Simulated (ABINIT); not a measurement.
NbTe: phonon calculation (part 1 of 2)

NbTe (Pm-3m, 2 atoms in the cell), computed with Kohn-Sham DFT of a periodic cell, PBE with D3, SPMS NC PBE v1.0, no spin polarisation (ABINIT 10.8.3).

The structure was built on a prototype by a generator; it need not be a known phase.

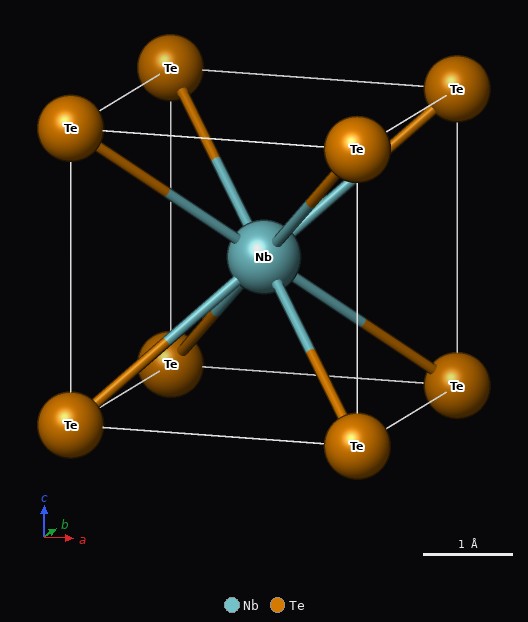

The structure as given in the input (ball-and-stick view of the cell of the calculation, seen slightly off an axis). An atom can appear more than once, as a periodic image. Near neighbours in the periodic cell (some may lie outside the picture): Nb has 8 Te at 2.97 Å; Te has 8 Nb at 2.97 Å.

Input file:
```
# Datasets
ndtset 2

# Pseudopotentials
pp_dirpath "./"
pseudos "41_Nb_13_1.5_1.7_pbe_n_v1.0.psp8, 52_Te_16_2.3_2.3_pbe_n_v1.0.psp8"

# Structure
acell 3*1.0
rprim
     6.4736347851     0.0000000000     0.0000000000
     0.0000000000     6.4736347851     0.0000000000
     0.0000000000     0.0000000000     6.4736347851
ntypat 2
znucl 41 52
natom 2
typat 1 2
xred
            1/2            1/2            1/2
            0.0            0.0            0.0

# Plane-wave basis
ecut 26.0

# k points
ngkpt 6 6 6
nshiftk 1
shiftk 0.5 0.5 0.5

# Exchange and correlation
ixc 11
vdw_xc 6

# Bands and occupations
nband 23
occopt 3
tsmear 0.05 eV

# SCF cycle
nstep 80

# Output
prteig 0
prtebands 0
prtwf 0
prtden 0
prtpot 0

# Dataset 1: ground state
kptopt1 1
tolvrs1 1.0e-15
prtwf1 1
tolwfr1 1.0e-14
nbdbuf1 4
nline1 6

# Dataset 2: response at q = 0 to atomic displacements
rfphon2 1
rfatpol2 1 2
rfdir2 1 1 1
getwfk2 1
kptopt2 2
nqpt2 1
qpt2 0.0 0.0 0.0
tolvrs2 1.0e-8
```

File mrgddb.in:
```
merged_DDB
NbTe
2
runo_DS1_DDB
runo_DS2_DDB
```

File anaddb.abi:
```
ddb_filepath "merged_DDB"
output_file "anaddb.abo"
outdata_prefix "ana"
asr 1
chneut 0
dipdip 0
dieflag 0
enunit 0
eivec 1
nph1l 1
qph1l 0.0 0.0 0.0 1.0
```

Hardware: 1 thread of Arm Neoverse V1, 112 GiB of memory available, shared host.

Command:
```bash
abinit run.abi > log 2>&1
mrgddb < mrgddb.in > mrgddb.log 2>&1
anaddb anaddb.abi > anaddb.log 2>&1
```

Log:
```
.Version 10.8.3 of ABINIT
 DATASET    1 : space group Pm -3 m (#221); Bravais cP (primitive cubic)
================================================================================
 Values of the parameters that define the memory need for DATASET  1.
     intxc =       0    ionmov =       0      iscf =       7    lmnmax =       6
     lnmax =       6     mgfft =      30  mpssoang =       3    mqgrid =    3001
     natom =       2  nloc_mem =       1    nspden =       1   nspinor =       1
    nsppol =       1      nsym =      48    n1xccc =    2501    ntypat =       2
    occopt =       3   xclevel =       2
       mpw =        1740          nfft =       27000          nkpt =          10
================================================================================
================================================================================

 DATASET    2 : space group Pm -3 m (#221); Bravais cP (primitive cubic)
================================================================================
 Values of the parameters that define the memory need for DATASET  2 (RF).
     intxc =       0      iscf =       7    lmnmax =       6     lnmax =       6
     mgfft =      30  mpssoang =       3    mqgrid =    3001     natom =       2
  nloc_mem =       1    nspden =       1   nspinor =       1    nsppol =       1
      nsym =      48    n1xccc =    2501    ntypat =       2    occopt =       3
   xclevel =       2
      nfft =       27000          nkpt =         108
================================================================================
================================================================================

--------------------------------------------------------------------------------
------------- Echo of variables that govern the present computation ------------
--------------------------------------------------------------------------------
 -outvars: echo values of preprocessed input variables --------
            acell      1.0000000000E+00  1.0000000000E+00  1.0000000000E+00 Bohr
              amu      9.29063800E+01  1.27600000E+02
             ecut      2.60000000E+01 Hartree
           getwfk1          0
           getwfk2          1
              ixc          11
           jdtset        1    2
                       outvar_i_n : Printing only first  50 k-points.
           kptopt1          1
           kptopt2          2
         kptrlatt        6    0    0      0    6    0      0    0    6
          kptrlen      3.88418087E+01
            natom           2
            nband1         23
            nband2         23
           nbdbuf1          4
           nbdbuf2          2
           ndtset           2
            ngfft          30      30      30
             nkpt1         10
             nkpt2        108
            nline1          6
            nline2          4
             nqpt1          0
             nqpt2          1
            nstep          80
             nsym          48
           ntypat           2
                       prtocc : prtvol=0, do not print more k-points.
           occopt           3
        optdriver1          0
        optdriver2          1
           prtden           0
        prtebands           0
           prteig           0
            prtwf1          1
            prtwf2          0
           rfphon1          0
           rfphon2          1
            rprim      6.4736347851E+00  0.0000000000E+00  0.0000000000E+00
                       0.0000000000E+00  6.4736347851E+00  0.0000000000E+00
                       0.0000000000E+00  0.0000000000E+00  6.4736347851E+00
           shiftk      5.00000000E-01  5.00000000E-01  5.00000000E-01
          spgroup         221
           tolvrs1     1.00000000E-15
           tolvrs2     1.00000000E-08
           tolwfr1     1.00000000E-14
           tolwfr2     0.00000000E+00
           tsmear      1.83746611E-03 Hartree
            typat      1  2
           vdw_xc           6
                       outvars : Printing only first  50 k-points.
           xangst      1.7128499988E+00  1.7128499988E+00  1.7128499988E+00
                       0.0000000000E+00  0.0000000000E+00  0.0000000000E+00
            xcart      3.2368173925E+00  3.2368173925E+00  3.2368173925E+00
                       0.0000000000E+00  0.0000000000E+00  0.0000000000E+00
             xred      5.0000000000E-01  5.0000000000E-01  5.0000000000E-01
                       0.0000000000E+00  0.0000000000E+00  0.0000000000E+00
            znucl       41.00000   52.00000

================================================================================

 chkinp: Checking input parameters for consistency, jdtset=   1.

 chkinp: Checking input parameters for consistency, jdtset=   2.

================================================================================
== DATASET  1 ==================================================================

--- !DatasetInfo
iteration_state: {dtset: 1, }
dimensions: {natom: 2, nkpt: 10, mband: 23, nsppol: 1, nspinor: 1, nspden: 1, mpw: 1740, }
cutoff_energies: {ecut:  26.0, pawecutdg:  -1.0, }
electrons: {nelect:   2.90000000E+01, charge:   0.00000000E+00, occopt:   3.00000000E+00, tsmear:   1.83746611E-03, }
meta: {optdriver: 0, ionmov: 0, optcell: 0, iscf: 7, paral_kgb: 0, }
...

 Exchange-correlation functional for the present dataset will be:
  GGA: Perdew-Burke-Ernzerhof functional - ixc=11
  J.P.Perdew, K.Burke, M.Ernzerhof, PRL 77, 3865 (1996)

 Real(R)+Recip(G) space primitive vectors, cartesian coordinates (Bohr,Bohr^-1):
 R(1)=  6.4736348  0.0000000  0.0000000  G(1)=  0.1544727  0.0000000  0.0000000
 R(2)=  0.0000000  6.4736348  0.0000000  G(2)=  0.0000000  0.1544727  0.0000000
 R(3)=  0.0000000  0.0000000  6.4736348  G(3)=  0.0000000  0.0000000  0.1544727
 Unit cell volume ucvol=  2.7129675E+02 bohr^3
 Angles (23,13,12)=  9.00000000E+01  9.00000000E+01  9.00000000E+01 degrees

 getcut: wavevector=  0.0000  0.0000  0.0000  ngfft=  30  30  30
         ecut(hartree)=     26.000   => boxcut(ratio)=   2.01893

--- Pseudopotential description ------------------------------------------------
- pspini: atom type   1  psp file is ./41_Nb_13_1.5_1.7_pbe_n_v1.0.psp8
  41.00000  13.00000    210704                znucl, zion, pspdat
    8   11    2    4       600   0.00000      pspcod,pspxc,lmax,lloc,mmax,r2well
    5.99000000000000    5.00000000000000    0.00000000000000   rchrg,fchrg,qchrg
     nproj     2     2     2
     extension_switch     1

- pspini: atom type   2  psp file is ./52_Te_16_2.3_2.3_pbe_n_v1.0.psp8
  52.00000  16.00000    220731                znucl, zion, pspdat
    8   11    2    4       600   0.00000      pspcod,pspxc,lmax,lloc,mmax,r2well
    5.99000000000000    5.00000000000000    0.00000000000000   rchrg,fchrg,qchrg
     nproj     2     2     2
     extension_switch     1

   1.55437579E+03                                ecore*ucvol(ha*bohr**3)
--------------------------------------------------------------------------------

================================================================================

--- !BeginCycle
iteration_state: {dtset: 1, }
solver: {iscf: 7, nstep: 80, nline: 6, wfoptalg: 0, }
tolerances: {tolwfr: 1.00E-14, tolvrs: 1.00E-15, }
...

     iter   Etot(hartree)      deltaE(h)  residm     vres2
 ETOT  1  -161.96609726109    -1.620E+02 3.913E-02 8.023E+01
 ETOT  2  -162.00545694998    -3.936E-02 3.721E-06 9.807E+01
 ETOT  3  -162.04014177107    -3.468E-02 4.203E-04 3.248E-01
 ETOT  4  -162.04023787327    -9.610E-05 9.279E-07 1.060E-02
 ETOT  5  -162.04024138903    -3.516E-06 4.246E-08 2.097E-05
 ETOT  6  -162.04024139502    -5.993E-09 1.797E-10 1.557E-07
 ETOT  7  -162.04024139507    -4.769E-11 5.924E-13 6.031E-10
 ETOT  8  -162.04024139507    -1.648E-12 9.981E-15 2.793E-11
 ETOT  9  -162.04024139507     2.274E-13 9.000E-15 1.197E-12
 ETOT 10  -162.04024139507     1.506E-12 8.846E-15 1.348E-14
 ETOT 11  -162.04024139507    -2.387E-12 8.831E-15 6.810E-17

 At SCF step   11  max residual=  8.83E-15 < tolwfr=  1.00E-14 AND vres2   =  6.81E-17 < tolvrs=  1.00E-15 =>converged.

 Cartesian components of stress tensor (hartree/bohr^3)
  sigma(1 1)=  1.63885631E-04  sigma(3 2)=  0.00000000E+00
  sigma(2 2)=  1.63885631E-04  sigma(3 1)=  0.00000000E+00
  sigma(3 3)=  1.63885631E-04  sigma(2 1)=  0.00000000E+00

--- !ResultsGS
iteration_state: {dtset: 1, }
comment   : Summary of ground state results
lattice_vectors:
- [  6.4736348,   0.0000000,   0.0000000, ]
- [  0.0000000,   6.4736348,   0.0000000, ]
- [  0.0000000,   0.0000000,   6.4736348, ]
lattice_lengths: [   6.47363,    6.47363,    6.47363, ]
lattice_angles: [ 90.000,  90.000,  90.000, ] # degrees, (23, 13, 12)
lattice_volume:   2.7129675E+02
convergence: {deltae: -2.387E-12, res2:  6.810E-17, residm:  8.831E-15, diffor: null, }
etotal    :  -1.62040241E+02
entropy   :   0.00000000E+00
fermie    :   4.70166202E-01
cartesian_stress_tensor: # hartree/bohr^3
- [  1.63885631E-04,   0.00000000E+00,   0.00000000E+00, ]
- [  0.00000000E+00,   1.63885631E-04,   0.00000000E+00, ]
- [  0.00000000E+00,   0.00000000E+00,   1.63885631E-04, ]
pressure_GPa:  -4.8217E+00
xred      :
- [  5.0000E-01,   5.0000E-01,   5.0000E-01, Nb]
- [  0.0000E+00,   0.0000E+00,   0.0000E+00, Te]
cartesian_forces: # hartree/bohr
- [ -0.00000000E+00,  -0.00000000E+00,  -0.00000000E+00, ]
- [ -0.00000000E+00,  -0.00000000E+00,  -0.00000000E+00, ]
force_length_stats: {min:   0.00000000E+00, max:   0.00000000E+00, mean:   0.00000000E+00, }
...

 Integrated electronic density in atomic spheres:
```
